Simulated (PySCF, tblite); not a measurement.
**ethyl formate (C3H6O2): a rotation path, then NMR shifts and spin-spin couplings on frames**

Aim: move ethyl formate (C3H6O2) (`CCOC=O`) away from its starting geometry and see how NMR shifts and spin-spin couplings follow the geometry.

The runs use tblite 0.8.0 and PySCF 2.14.0, with density-fitted response routines of our own; the level of theory stands in each step. All values are computed, except where a source is named. Atoms are numbered from 0 throughout.

**1. The molecule as given**

11 atoms, charge 0, multiplicity 1; geometry from: GFN2-xTB.

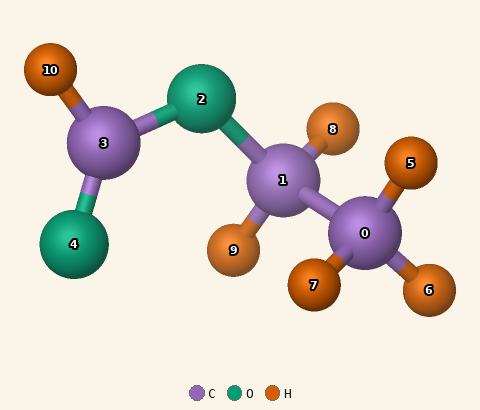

As it starts; carbon purple, oxygen teal, hydrogen orange, atoms numbered.

**2. The rotation path with GFN2-xTB**

The job: settings as JSON, then the geometry in Å.

```
{"job": {"kind": "neb", "xc": "GFN2-xTB", "basis": "xTB", "atoms": [0, 1, 2, 3], "turn": 120}, "charge": 0, "multiplicity": 1}
C     -1.272560     0.248266    -0.476065
C     -0.353156     0.062099     0.721728
O      0.964304     0.557375     0.446775
C      1.798695    -0.260512    -0.165180
O      1.586606    -1.386131    -0.507132
H     -1.301568     1.295537    -0.766839
H     -2.276340    -0.077597    -0.219260
H     -0.917078    -0.342734    -1.316582
H     -0.701861     0.640221     1.579336
H     -0.281408    -0.997205     0.987442
H      2.759792     0.263350    -0.310186
```

Method: GFN2-xTB climbing-image nudged elastic band, gas phase.

Launch:

```
$ OMP_NUM_THREADS=1 python probes_run.py task.json out
```

The driver reads the jobs from task.json and runs them one after another.

Standard output:

```text
image   E - E0 / eV
  0      -0.0000
  1       0.0218
  2       0.0831
  3       0.1492
  4       0.1783
  5       0.1504
  6       0.0836
  7       0.0228
  8      -0.0000
```

The final band, with the dihedral C0–C1–O2–C3:

| image | dihedral (°) | energy (eV) | energy (kcal/mol) |
| --- | --- | --- | --- |
| 0 | -85 | 0.000 | 0.0 |
| 1 | -64 | 0.022 | 0.5 |
| 2 | -45 | 0.083 | 1.9 |
| 3 | -24 | 0.149 | 3.4 |
| 4 | 0 | 0.178 | 4.1 |
| 5 | 24 | 0.150 | 3.5 |
| 6 | 45 | 0.084 | 1.9 |
| 7 | 64 | 0.023 | 0.5 |
| 8 | 85 | 0.000 | 0.0 |

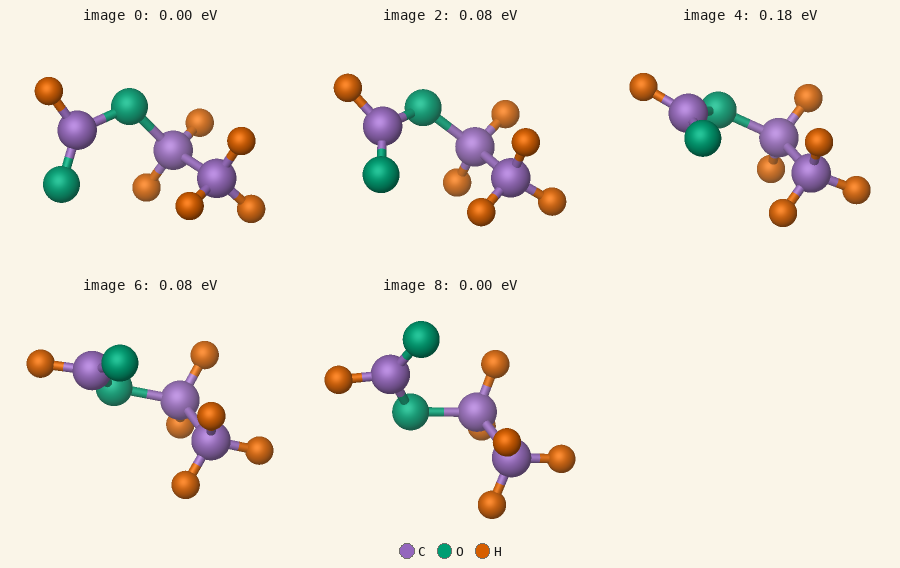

Images along the band.

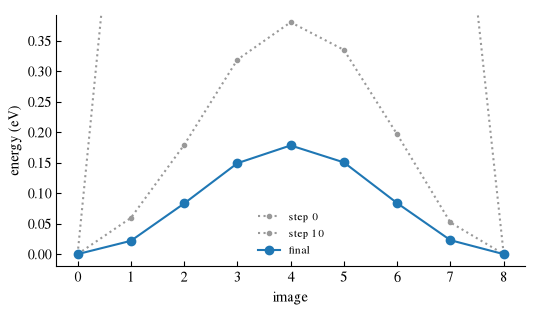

Energy along the band, early and final.

**3. Nuclear shieldings: image 0, PBE0/pcSseg-1**

The job: settings as JSON, then the geometry in Å.

```
{"job": {"kind": "nmr", "xc": "PBE0", "basis": "pcSseg-1", "pop": false}, "charge": 0, "multiplicity": 1}
C     -1.272600     0.248300    -0.476100
C     -0.353200     0.062100     0.721700
O      0.964300     0.557400     0.446800
C      1.798700    -0.260500    -0.165200
O      1.586600    -1.386100    -0.507100
H     -1.301600     1.295500    -0.766800
H     -2.276300    -0.077600    -0.219300
H     -0.917100    -0.342700    -1.316600
H     -0.701900     0.640200     1.579300
H     -0.281400    -0.997200     0.987400
H      2.759800     0.263300    -0.310200
```

Method: GIAO PBE0/pcSseg-1 NMR shielding, non-relativistic, gas phase.

Standard output:

```text
coarse grid: 9152 points
cycle   1  E = -267.8689476322  dE =  7.144e-01  |g| = 8.442e-01  |ddm| = 2.759e+00
cycle   2  E = -267.5745636628  dE =  2.944e-01  |g| = 1.515e+00  |ddm| = 1.362e+00
cycle   3  E = -267.9900187874  dE = -4.155e-01  |g| = 2.556e-01  |ddm| = 1.001e+00
cycle   4  E = -268.0013845157  dE = -1.137e-02  |g| = 7.801e-02  |ddm| = 1.875e-01
cycle   5  E = -268.0023525689  dE = -9.681e-04  |g| = 1.732e-02  |ddm| = 4.247e-02
cycle   6  E = -268.0024148079  dE = -6.224e-05  |g| = 4.578e-03  |ddm| = 1.258e-02
cycle   7  E = -268.0024192315  dE = -4.424e-06  |g| = 8.454e-04  |ddm| = 3.230e-03
final grid: 88272 points
cycle   8  E = -268.0530912202  dE = -1.317e-05  |g| = 1.241e-02  |ddm| = 1.758e-02
cycle   9  E = -268.0530581465  dE =  3.307e-05  |g| = 1.847e-02  |ddm| = 1.593e-02
cycle  10  E = -268.0531186092  dE = -6.046e-05  |g| = 2.027e-03  |ddm| = 9.852e-03
cycle  11  E = -268.0531193636  dE = -7.544e-07  |g| = 3.496e-04  |ddm| = 1.210e-03
cycle  12  E = -268.0531193825  dE = -1.886e-08  |g| = 1.347e-04  |ddm| = 2.800e-04
cycle  13  E = -268.0531193863  dE = -3.841e-09  |g| = 1.580e-05  |ddm| = 9.612e-05
cycle  14  E = -268.0531193863  dE = -5.070e-11  |g| = 5.174e-06  |ddm| = 1.508e-05
converged SCF energy = -268.0531193863

GIAO shielding tensors (ppm)
atom      isotropic    diamagn.    paramagn.     s11        s22        s33       span
  0 C      170.147     249.333     -79.186    150.454    173.859    186.129     35.674
  1 C      124.783     247.125    -122.342     83.464    124.534    166.352     82.888
  2 O      115.237     399.528    -284.291    -60.424    174.472    231.663    292.087
  3 C       21.243     247.321    -226.079    -81.451     68.176     77.003    158.454
  4 O     -101.832     402.053    -503.885   -390.312   -222.926    307.743    698.055
  5 H       30.409      30.259       0.150     26.666     28.370     36.190      9.524
  6 H       30.789      29.609       1.180     26.970     27.703     37.694     10.724
  7 H       29.966      31.172      -1.206     25.477     29.692     34.728      9.251
  8 H       27.860      30.059      -2.200     22.865     27.771     32.943     10.078
  9 H       26.609      31.358      -4.749     23.168     26.616     30.043      6.874
 10 H       23.614      26.656      -3.041     19.117     23.694     28.031      8.914
```

Wall time 9.3 s (1 thread of Intel Xeon Platinum 8488C, shared host); peak memory 0.54 GiB.

The references, computed at this level on geometries of the same kind, shield at (ppm): 1H TMS 31.72, 13C TMS 186.9, 17O H2O 336.1. Their shielding less the atom's gives the shift. The references are single molecules in the gas phase, so shifts against H2O, NH3, PH3, H3PO4 or CFCl3 are not on the usual liquid scales and can be off by tens of ppm. Each atom is listed at this fixed geometry, with no averaging over motion; a spectrum would average atoms that exchange fast.

| atoms | environment | σ (ppm) | δ (ppm) |
| --- | --- | --- | --- |
| C3 | ester carbonyl carbon | 21.2 | 165.7 |
| C1 | sp3 CH2 bonded to O | 124.8 | 62.1 |
| C0 | methyl carbon | 170.1 | 16.8 |
| H10 | hydrogen on an ester carbonyl carbon | 23.61 | 8.10 |
| H9 | hydrogen on an sp3 CH2 bonded to O | 26.61 | 5.11 |
| H8 | hydrogen on an sp3 CH2 bonded to O | 27.86 | 3.86 |
| H7 | hydrogen on a methyl carbon | 29.97 | 1.75 |
| H5 | hydrogen on a methyl carbon | 30.41 | 1.31 |
| H6 | hydrogen on a methyl carbon | 30.79 | 0.93 |
| O4 | ester carbonyl oxygen | -101.8 | 437.9 |
| O2 | ester alkoxy oxygen | 115.2 | 220.8 |

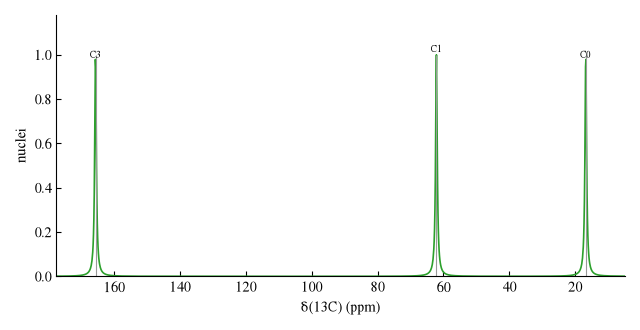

13C lines at the computed shifts, without couplings. Lines are broadened to a width of 0.60 ppm (Lorentzian).

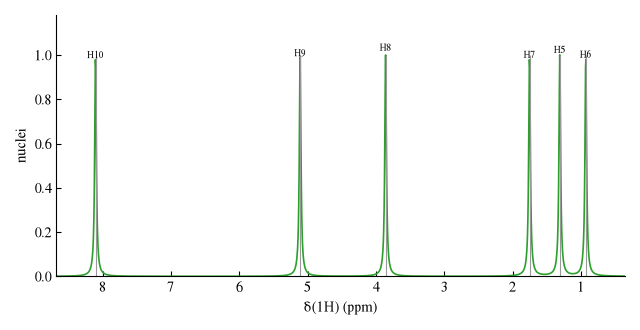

1H lines at the computed shifts, without couplings. Lines are broadened to a width of 0.03 ppm (Lorentzian).

The fields below are evaluated on a grid from the run's orbitals.

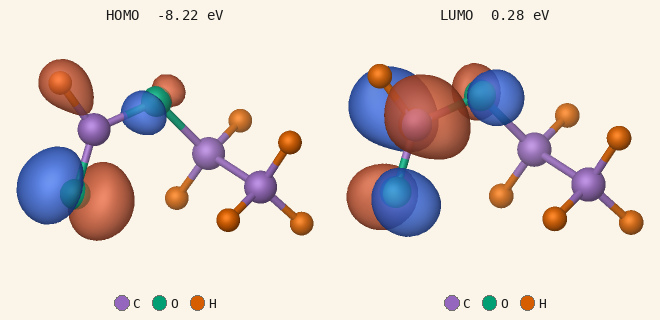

Frontier orbitals at PBE0/pcSseg-1; each surface holds 70 % of the orbital's density, blue and red mark the sign.

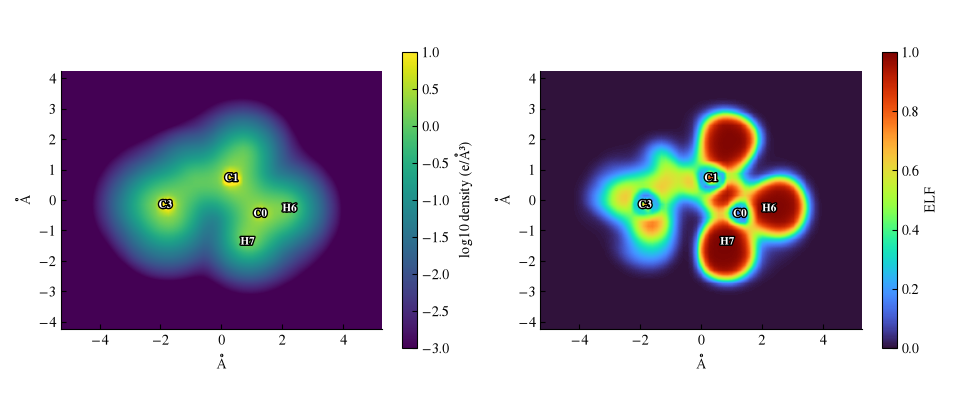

Density (left) and ELF (right) in a plane through or near 5 of the atoms.

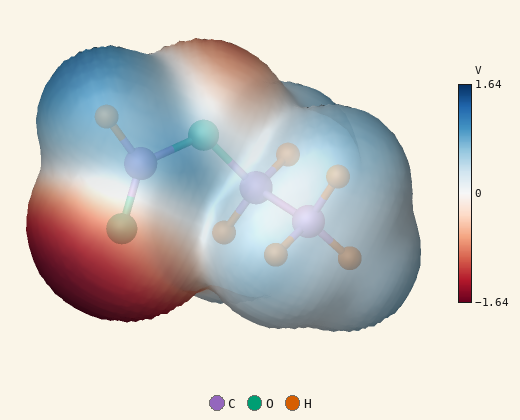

The potential that a unit positive charge feels on the 0.002 e/bohr³ surface, from -1.64 V near O4 to 1.04 V near H10.

**4. J couplings: image 0, B3LYP/pcJ-1**

The job, as its differences from that of step 3:

```diff
@@ -1,2 +1,2 @@
-{"job": {"kind": "nmr", "xc": "PBE0", "basis": "pcSseg-1", "pop": false}, "charge": 0, "multiplicity": 1}
+{"job": {"kind": "j", "xc": "B3LYP", "basis": "pcJ-1"}, "charge": 0, "multiplicity": 1}
 C     -1.272600     0.248300    -0.476100
```

Level: B3LYP/pcJ-1 indirect spin-spin coupling, non-relativistic, gas phase.

Standard output:

```text
coarse grid: 9152 points
cycle   1  E = -268.1813769062  dE =  6.737e-01  |g| = 9.307e-01  |ddm| = 2.539e+00
cycle   2  E = -267.7692668609  dE =  4.121e-01  |g| = 1.755e+00  |ddm| = 1.596e+00
cycle   3  E = -268.3177813232  dE = -5.485e-01  |g| = 3.220e-01  |ddm| = 1.217e+00
cycle   4  E = -268.3352929726  dE = -1.751e-02  |g| = 1.084e-01  |ddm| = 2.379e-01
cycle   5  E = -268.3370793243  dE = -1.786e-03  |g| = 2.524e-02  |ddm| = 5.727e-02
cycle   6  E = -268.3372085726  dE = -1.292e-04  |g| = 6.478e-03  |ddm| = 1.732e-02
cycle   7  E = -268.3372171597  dE = -8.587e-06  |g| = 1.174e-03  |ddm| = 4.427e-03
final grid: 88272 points
cycle   8  E = -268.3968438845  dE = -1.320e-04  |g| = 7.296e-03  |ddm| = 1.382e-02
cycle   9  E = -268.3968336527  dE =  1.023e-05  |g| = 1.005e-02  |ddm| = 9.495e-03
cycle  10  E = -268.3968529598  dE = -1.931e-05  |g| = 1.863e-03  |ddm| = 6.171e-03
cycle  11  E = -268.3968534139  dE = -4.541e-07  |g| = 9.398e-04  |ddm| = 1.437e-03
cycle  12  E = -268.3968535603  dE = -1.464e-07  |g| = 2.622e-04  |ddm| = 5.654e-04
cycle  13  E = -268.3968535729  dE = -1.254e-08  |g| = 1.897e-05  |ddm| = 1.536e-04
cycle  14  E = -268.3968535729  dE = -5.787e-11  |g| = 8.440e-06  |ddm| = 1.890e-05
converged SCF energy = -268.3968535729

Indirect spin-spin couplings (Hz)
  i      j    bonds     total        FC       PSO       DSO        SD
  0 C    1 C    1     36.558    37.039    -0.680     0.199         -
  0 C    2 O    2     -1.190    -1.317     0.130    -0.003         -
  0 C    3 C    3      0.236     0.256     0.005    -0.025         -
  0 C    5 H    1    134.362   132.577     1.136     0.649         -
  0 C    6 H    1    131.408   129.559     1.234     0.615         -
  0 C    7 H    1    136.843   135.137     1.032     0.674         -
  0 C    8 H    2     -1.784    -1.688     0.130    -0.226         -
  0 C    9 H    2     -2.031    -1.962     0.103    -0.172         -
  0 C   10 H    4     -0.314    -0.295     0.336    -0.355         -
  1 C    2 O    1     21.669    22.775    -0.974    -0.132         -
  1 C    3 C    2     -2.890    -2.586    -0.267    -0.037         -
  1 C    4 O    3     -1.790    -2.141     0.347     0.003         -
  1 C    5 H    2     -6.320    -6.226     0.038    -0.132         -
  1 C    6 H    2      1.869     1.824     0.158    -0.114         -
  1 C    7 H    2     -6.379    -6.279     0.003    -0.104         -
  1 C    8 H    1    154.627   153.746    -0.045     0.926         -
  1 C    9 H    1    151.877   151.020    -0.141     0.998         -
  1 C   10 H    3      5.539     5.637     0.543    -0.641         -
  2 O    3 C    1     37.921    30.303     7.769    -0.150         -
  2 O    5 H    3     -1.327    -1.193    -0.093    -0.041         -
  2 O    6 H    3     -7.410    -7.516    -0.142     0.248         -
  2 O    7 H    3     -1.262    -1.188    -0.092     0.018         -
  2 O    8 H    2    -13.967   -13.551    -0.435     0.019         -
  2 O    9 H    2     -1.730    -1.115    -0.703     0.089         -
  2 O   10 H    2    -45.186   -46.010     0.719     0.104         -
  3 C    4 O    1     29.328    15.817    13.595    -0.084         -
  3 C    5 H    4     -0.177    -0.158     0.164    -0.184         -
  3 C    6 H    4     -0.385    -0.310     0.296    -0.371         -
  3 C    7 H    4     -0.182    -0.089    -0.222     0.129         -
  3 C    8 H    3      7.883     7.977     0.485    -0.580         -
  3 C    9 H    3      4.156     4.549    -0.444     0.051         -
  3 C   10 H    1    225.632   225.165    -0.798     1.265         -
  4 O    7 H    5     -0.202    -0.139     0.086    -0.150         -
  4 O    9 H    4      0.188    -0.072     0.431    -0.170         -
  4 O   10 H    2     -9.713   -11.293     1.155     0.425         -
  5 H    6 H    2    -14.148   -14.244     2.882    -2.786         -
  5 H    7 H    2    -12.294   -12.401     2.689    -2.582         -
  5 H    8 H    3      4.762     4.868     0.447    -0.553         -
  5 H    9 H    3     14.453    14.576     2.719    -2.841         -
  6 H    7 H    2    -14.667   -14.768     2.769    -2.668         -
  6 H    8 H    3      2.462     2.559     0.438    -0.534         -
  6 H    9 H    3      2.018     2.092     0.384    -0.458         -
  6 H   10 H    5      1.165     1.274     1.564    -1.672         -
  7 H    8 H    3     14.979    15.116     2.750    -2.888         -
  7 H    9 H    3      5.488     5.584     0.124    -0.220         -
  7 H   10 H    5      0.237     0.353     0.918    -1.035         -
  8 H    9 H    2    -10.620   -10.672     2.289    -2.237         -
  8 H   10 H    4     -0.339    -0.234     1.947    -2.052         -
  9 H   10 H    4     -1.453    -1.227     1.943    -2.169         -
```

Wall time 14 s (1 thread of Intel Xeon Platinum 8488C, shared host); peak memory 0.79 GiB.

Beyond four bonds or across contacts, the largest of 1 Hz or more: H6–H10 1.2 Hz.

A choice of the couplings up to four bonds, sorted by the number of bonds; isotopes 13C, 1H, 17O:

```csv
pair,bonds,J (Hz),Fermi contact (Hz),dihedral (°)
C3–H10,1,225.6,225.2,–
C1–H8,1,154.6,153.7,–
C1–H9,1,151.9,151.0,–
C0–H7,1,136.8,135.1,–
C0–H5,1,134.4,132.6,–
C0–H6,1,131.4,129.6,–
O2–C3,1,37.9,30.3,–
C0–C1,1,36.6,37.0,–
C3–O4,1,29.3,15.8,–
O2–H10,2,-45.2,-46.0,–
H6–H7,2,-14.7,-14.8,–
H5–H6,2,-14.1,-14.2,–
O2–H8,2,-14.0,-13.6,–
H5–H7,2,-12.3,-12.4,–
H8–H9,2,-10.6,-10.7,–
O4–H10,2,-9.7,-11.3,–
C1–H7,2,-6.4,-6.3,–
C1–H5,2,-6.3,-6.2,–
H7–H8,3,15.0,15.1,-179
H5–H9,3,14.5,14.6,-177
C3–H8,3,7.9,8.0,155
O2–H6,3,-7.4,-7.5,-176
C1–H10,3,5.5,5.6,180
H7–H9,3,5.5,5.6,-57
H5–H8,3,4.8,4.9,60
C3–H9,3,4.2,4.5,37
H6–H8,3,2.5,2.6,-60
H9–H10,4,-1.5,-1.2,–
```

The spin-dipole term was not solved, so all couplings lack that part.

The response was solved for the nuclei of C, H alone, so couplings that need other nuclei can be missing.

Quadrupole couplings from the field gradients of the same density:

```csv
atom,isotope,eQq/h (MHz),η
O2,17O,-9.646,0.29
O4,17O,9.564,0.27
```

**5. Shielding tensors: image 2, PBE0/pcSseg-1**

The job: settings as JSON, then the geometry in Å.

```
{"job": {"kind": "nmr", "xc": "PBE0", "basis": "pcSseg-1", "pop": false}, "charge": 0, "multiplicity": 1}
C     -1.176400     0.132000    -0.463600
C     -0.388300     0.051500     0.834200
O      1.012600     0.343500     0.698000
C      1.735300    -0.166100    -0.278200
O      1.403300    -0.901000    -1.160400
H     -1.015100     1.096300    -0.939800
H     -2.234100     0.016600    -0.244700
H     -0.868900    -0.652600    -1.148700
H     -0.734300     0.809000     1.543300
H     -0.496100    -0.938400     1.291500
H      2.767500     0.212000    -0.157500
```

With the program's defaults for keys left out, this is: GIAO PBE0/pcSseg-1 NMR shielding, non-relativistic, gas phase.

Standard output:

```text
coarse grid: 9152 points
cycle   1  E = -267.8636018299  dE =  7.154e-01  |g| = 8.441e-01  |ddm| = 2.755e+00
cycle   2  E = -267.5670364695  dE =  2.966e-01  |g| = 1.517e+00  |ddm| = 1.376e+00
cycle   3  E = -267.9842414834  dE = -4.172e-01  |g| = 2.602e-01  |ddm| = 1.016e+00
cycle   4  E = -267.9959822278  dE = -1.174e-02  |g| = 7.789e-02  |ddm| = 1.872e-01
cycle   5  E = -267.9969387226  dE = -9.565e-04  |g| = 1.792e-02  |ddm| = 4.258e-02
cycle   6  E = -267.9970048663  dE = -6.614e-05  |g| = 4.717e-03  |ddm| = 1.303e-02
cycle   7  E = -267.9970095982  dE = -4.732e-06  |g| = 8.077e-04  |ddm| = 3.404e-03
final grid: 88272 points
cycle   8  E = -268.0478605957  dE = -1.338e-05  |g| = 1.219e-02  |ddm| = 1.708e-02
cycle   9  E = -268.0478276293  dE =  3.297e-05  |g| = 1.832e-02  |ddm| = 1.551e-02
cycle  10  E = -268.0478868761  dE = -5.925e-05  |g| = 2.010e-03  |ddm| = 9.652e-03
cycle  11  E = -268.0478876142  dE = -7.382e-07  |g| = 3.517e-04  |ddm| = 1.221e-03
cycle  12  E = -268.0478876335  dE = -1.930e-08  |g| = 1.325e-04  |ddm| = 2.804e-04
cycle  13  E = -268.0478876373  dE = -3.735e-09  |g| = 1.536e-05  |ddm| = 9.413e-05
cycle  14  E = -268.0478876373  dE = -4.860e-11  |g| = 5.272e-06  |ddm| = 1.472e-05
converged SCF energy = -268.0478876373

GIAO shielding tensors (ppm)
atom      isotropic    diamagn.    paramagn.     s11        s22        s33       span
  0 C      169.587     250.605     -81.019    154.074    173.636    181.050     26.977
  1 C      118.531     245.575    -127.045     83.621    105.725    166.246     82.625
  2 O      127.224     399.087    -271.862    -30.382    174.687    237.368    267.750
  3 C       21.102     246.770    -225.667    -80.485     69.314     74.477    154.962
  4 O     -113.821     402.734    -516.554   -402.820   -220.237    281.595    684.416
  5 H       30.405      31.105      -0.700     27.188     28.415     35.612      8.424
  6 H       30.802      29.764       1.038     27.000     27.861     37.546     10.546
  7 H       28.238      31.122      -2.883     22.522     28.597     33.596     11.074
  8 H       27.460      29.818      -2.358     22.682     27.710     31.988      9.306
  9 H       27.164      30.284      -3.120     22.894     26.993     31.604      8.710
 10 H       23.650      26.413      -2.763     18.957     23.804     28.190      9.233
```

Run time: 6.3 s. Hardware: 1 thread of Intel Xeon Platinum 8488C, shared host; peak memory 0.56 GiB.

Key values: δ C3 165.8, C1 68.4, C0 17.3, O4 449.9, H10 8.07, H9 4.55 ppm.

(Continued in part 2 of 3.)
